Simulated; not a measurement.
**Geometry relaxation of Si$_{2}$NO$_{2}$ (part 1 of 3)**

System: Si$_{2}$NO$_{2}$ (slab, 5 atoms in the cell).
Method: DFT PBE+D3(BJ), scalar-relativistic, plane waves, PAW, PAW set soft_1, spin-polarised.

The input holds or restrains some coordinates. Forces given for the steps count only the free coordinates. Figures and captions count atoms from 1; the log counts them from 0 in places.

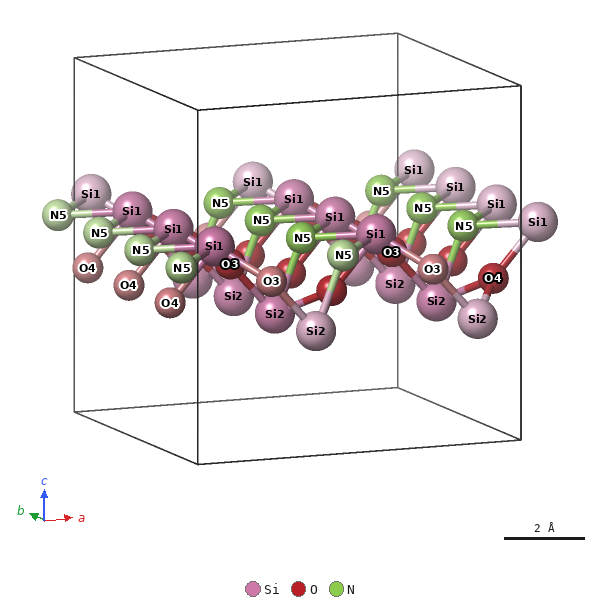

The input geometry (ball-and-stick view of the 2 × 3 repeat of the cell, with the vacuum cut short, seen slightly off an axis; neighbours outside the cell are drawn fainter; atoms are numbered from 1 in the order of the input). An atom can appear more than once, as a periodic image.

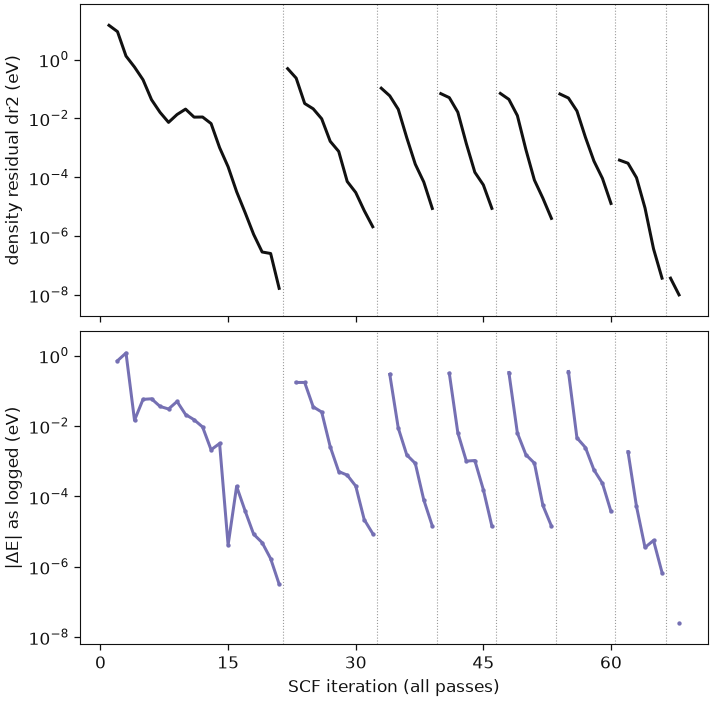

Convergence of the self-consistent field: density residual dr2 and size of the energy change against the SCF iteration. The dotted lines part the SCF passes of the relaxation: geometry steps, rejected trials and re-solves on a re-selected basis. The 8 passes take 2 to 21 iterations each, 68 in all.

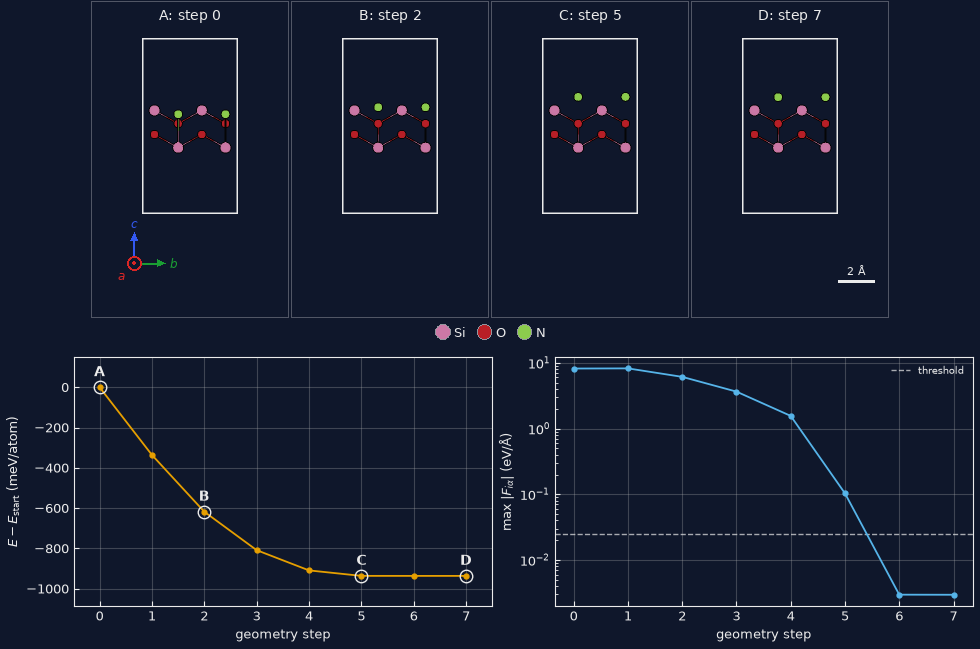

Frames of the restrained relaxation (ball-and-stick view of the 1 × 2 repeat of the cell, with the vacuum cut short, along the a axis) above the curves, on which the letters mark them (the first geometry is step 0 here and step 1 in the log).

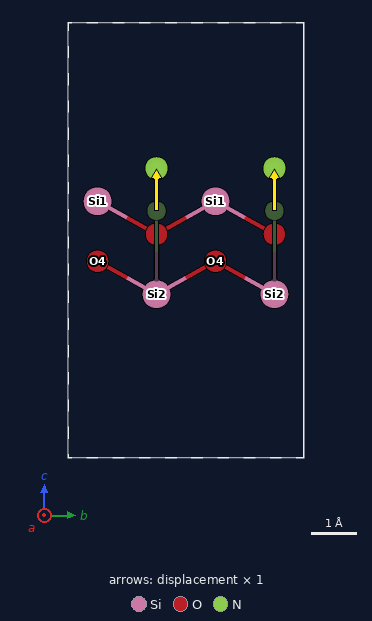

Start (faint) and end (solid) with the displacements as yellow arrows, at true length (ball-and-stick view of the 1 × 2 repeat of the cell, with the vacuum cut short, along the a axis). The energy falls by 936 meV per atom in 7 geometry steps. Largest force component: 8.2 eV/Å at the start, 0.003 eV/Å at the end. N5 moves most: 0.96 Å. Si and O stay in place. The lattice vectors keep their values. Among the contacts that change: Si2–N5 2.032 → 2.950 Å, Si1–N5 2.005 → 2.129 Å. Bonds break: Si2–N5 (2.03 → 2.95 Å). Among the angles that change: O4–Si1–N5 55.1° → 78.3°, O3–Si1–N5 147.8° → 169.0°, O3–Si1–N5 82.5° → 93.5°. (Atoms are counted from 1 in the order of the input.)

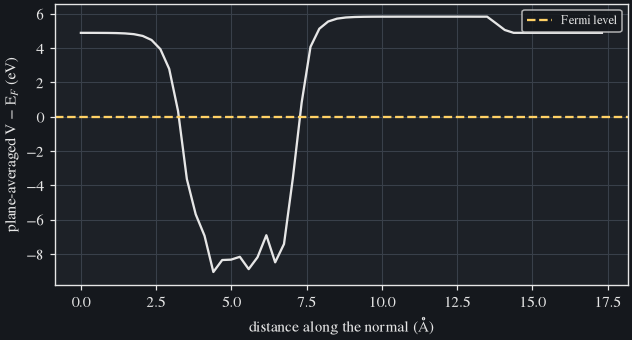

Plane average of the electrostatic potential energy of an electron across the cell, from the Fermi level. The vacuum level lies 5.84 eV above the Fermi level on the upper side and 4.90 eV on the lower.

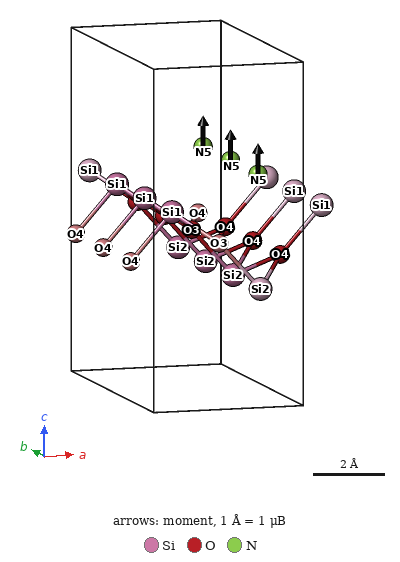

Magnetic moments of the sites as black arrows (ball-and-stick view of the 1 × 3 repeat of the cell, with the vacuum cut short, seen slightly off an axis; neighbours outside the cell are drawn fainter; atoms are numbered from 1 in the order of the input); small moments hardly show. The run is collinear, so the axis drawn is arbitrary. Site moments: N5 (0.90 μB). They are counted near the atoms and needn't add up to the moment of the cell.

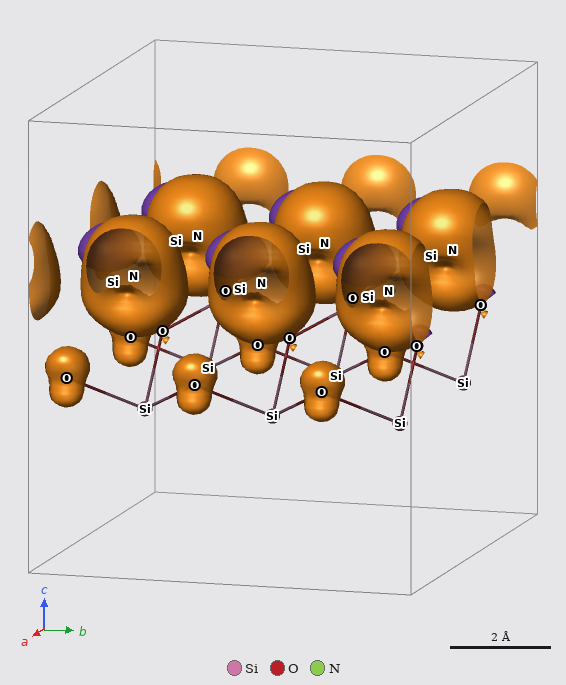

Isosurfaces of the magnetisation density (up minus down) at +0.03 (orange) and −0.03 e/Å³ (purple), seen slightly off an axis. Sticks mark near contacts. The spin density sits on N: +0.9 μB in one cell of 5 atoms: a single local moment. The cell of the calculation (5 atoms) carries 1.0 μB net. The fields are those of the smooth PAW valence density.

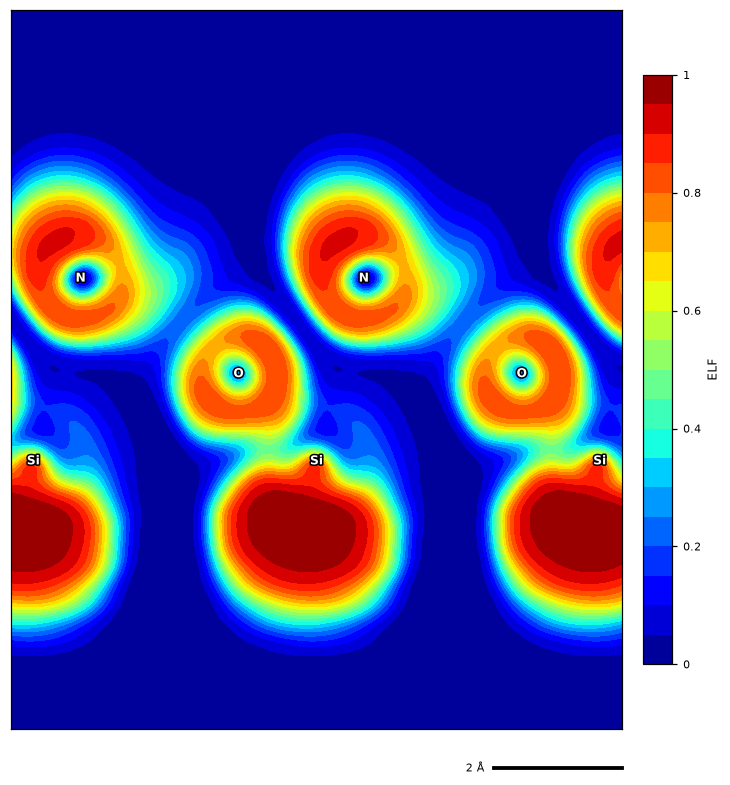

Electron localisation function on the (010) plane of the calculation cell, a cut from vacuum to vacuum. The section cuts through Si, O and N sites.

The input that produced these results follows, with the program's output.

### The input
```yaml
crystal:
  lattice:
    - [4.434821869, 0.0, 0.0]
    - [0.0, 2.6747403133, 0.0]
    - [0.0, 0.0, 17.6071914814]
  atoms:
    - { symbol: Si, position: [0.1679831653, 0.25, 0.3468577875] }
    - { symbol: Si, position: [0.6679831653, 0.75, 0.2271799] }
    - { symbol: O, position: [0.3920168347, 0.75, 0.3044830721] }
    - { symbol: O, position: [0.8920168347, 0.25, 0.2695546154] }
    - { symbol: "N", position: [0.834649832, 0.75, 0.3346534604], spin: 3.0 }
basis:
  ecutwfc: 420
kpoints:
  mp_grid: { grid: [6, 10, 1] }
hamiltonian:
  xc: pbe
  pseudopotentials: { kind: paw, paw: { folder: soft_1 } }
  dispersion: d3bj
scf:
  occupations: { method: gaussian, width: 0.05 }
output:
  forces: true
  eigenvalues: true
  populations: true
  write_density: true
  write_potential: true
  elf: true
  volumetric_format: npy
magnetization:
  spin_polarized: true
relax:
  adjacent_minimum: "off"
  f_tol: 0.025
  max_steps: 16
  constraints: [{ sites: [0, 1, 2, 3] }, { sites: [4], fix: xy }]
efield:
  axis: 3
  dipole_correction: true
  ramp_width: 0.04
```

Command:
```bash
dft run input.yaml --threads 1 --pin off --max-ram 3072MiB --backend cpu --events-out ev --progress --plain --runs-dir out
```

### What the program printed
```
Engine: dft, aarch64-unknown-linux-gnu
Pseudopotentials: kind: paw
Pseudopotential: Si, paw, valence charge 4, recommended cutoff 420 eV (normal), [file]
Pseudopotential: O, paw, valence charge 6, recommended cutoff 420 eV (normal), [file]
Pseudopotential: N, paw, valence charge 5, recommended cutoff 420 eV (normal), [file]
Functional definition: PBE
  parameter kappa = 0.804
  parameter beta = 0.06672455060314922
  exchange = pbe_x(kappa = kappa, mu = beta*pi^2/3)
  correlation = pbe_c(beta = beta)
Crystal: 5 atoms, lattice volume = 208.856 Å³
Basis set: ecut = 420 eV, 4149 PW (Γ), exchange–correlation on 60×36×240 points (8 copies of the dense FFT grid, shifted against one another)
Bands: 19, of which v1, the nominal top of the filled ones, is band 13 counted from 1 (12 counted from 0)
Symmetry: 2 space group operations
k-points: 24 of 60 (time reversal used)
Non-local potential: Si, projectors of the file, l = 0: 2, l = 1: 2, l = 2: 1
Non-local potential: O, projectors of the file, l = 0: 2, l = 1: 2, l = 2: 1
Non-local potential: N, projectors of the file, l = 0: 2, l = 1: 2, l = 2: 1
PAW form: soft (Blöchl's): semilocal exchange-correlation on the pseudo side does not see the compensation charge
PAW one-centre angular grid: Si, 110 points (default); XC on 64 Gauss nodes
PAW one-centre angular grid: O, 110 points (default); XC on 64 Gauss nodes
PAW one-centre angular grid: N, 110 points (default); XC on 64 Gauss nodes
Initial density: superposition of atomic densities (neutral atoms: chi_scale 0, normalization atom)
Starting moments: Σ|m| = 3 μB on 1 of 5 sites
Initial wavefunctions: pseudopotential atomic-orbital guess
Functional: x = pbe(κ = 0.804, μ = 0.2195149727645171), c = pbe(β = 0.06672455060314922)
```

Time and hardware: a run of the PBE+D3(BJ) relaxation behind this (5 atoms in its input) took 7.8 min on one thread of Arm Neoverse N1, with a peak memory of 0.47 GiB. The host was shared, and the program was a development build.
